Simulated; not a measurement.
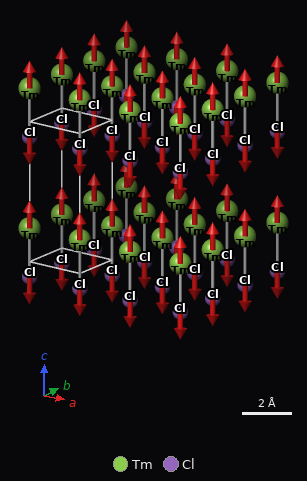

A relaxation of crystalline TmCl (a generated structure, set up in P6mm) (coarse preliminary run). The starting structure is drawn; red arrows show the displacements (the part carried along by the change of the cell is left out), 3 times their true length.

A ball-and-stick model of the cell of the calculation, repeated 3 × 3 × 2 with one cell outlined, seen slightly off an axis.

These are results of DFT PBE, scalar-relativistic, plane waves, PAW; 4f electrons in the core of a trivalent norm-conserving potential, not measurements.

Input
```yaml
crystal:
  lattice:
    - [3.46814582, 0.0, 0.0]
    - [-1.73407291, 3.00350238, 0.0]
    - [0.0, 0.0, 5.92378668]
  atoms:
    - { symbol: Tm, position: [0.0, 0.0, 0.23980435] }
    - { symbol: Cl, position: [0.0, 0.0, 0.89172538] }
basis:
  ecutwfc: 690
kpoints:
  mp_grid: { grid: [6, 6, 4] }
hamiltonian:
  xc: pbe
  pseudopotentials:
    kind: paw
    paw: { Tm: "pseudopotentials/pbe/nc/lanthanide_3plus/Tm.nc.paw" }
scf:
  occupations: { method: gaussian, width: 0.1 }
  lower_state_search: "off"
output:
  forces: true
  stress: true
  eigenvalues: true
relax:
  adjacent_minimum: "off"
  f_tol: 0.04
  max_steps: 70
  cell: { stress_tol: 0.4 }
```

Run as
```bash
dft run input.yaml --threads 1 --pin off --max-ram 2560MiB --backend cpu --events-out ev --progress --plain --runs-dir out
```

**Describe the change and its energy.**

Over 6 accepted moves (7 points after the start) the energy falls by 817 meV per atom. The largest force component goes from 7.7 to 0.00061 eV/Å. Pressure: 15.88 GPa at the start and 0.08 GPa at the end. At 1 point the geometry stayed and the basis and grid were re-selected for the new cell (energy shift of 2.0 meV per atom at most each time). The largest moves relative to the cell, 0.39 Å, are those of Tm1 and Cl2. Tm1 goes along +c. Largest moves by element: Tm 0.39 Å, Cl 0.39 Å. The volume changes by −4.3 %, with a = b 3.468 → 3.641 Å (+5.0 %), c 5.924 → 5.145 Å (−13.2 %). Among the contacts that change: Tm1–Cl2 3.862 → 2.572 Å, Tm1–Cl2 (another image) 2.062 → 2.572 Å, Tm1–Tm1 3.468 → 3.641 Å. New bonds form, among them: Tm1–Cl2 (3.86 → 2.57 Å). The space group (tolerance 0.01 Å) goes from P6mm (No. 183) to P6/mmm (No. 191). The run took 53 s on 1 thread of Intel(R) Xeon(R) Processor @ 2.50GHz (Skylake/Cascade Lake) (shared host), peak memory 0.38 GiB.
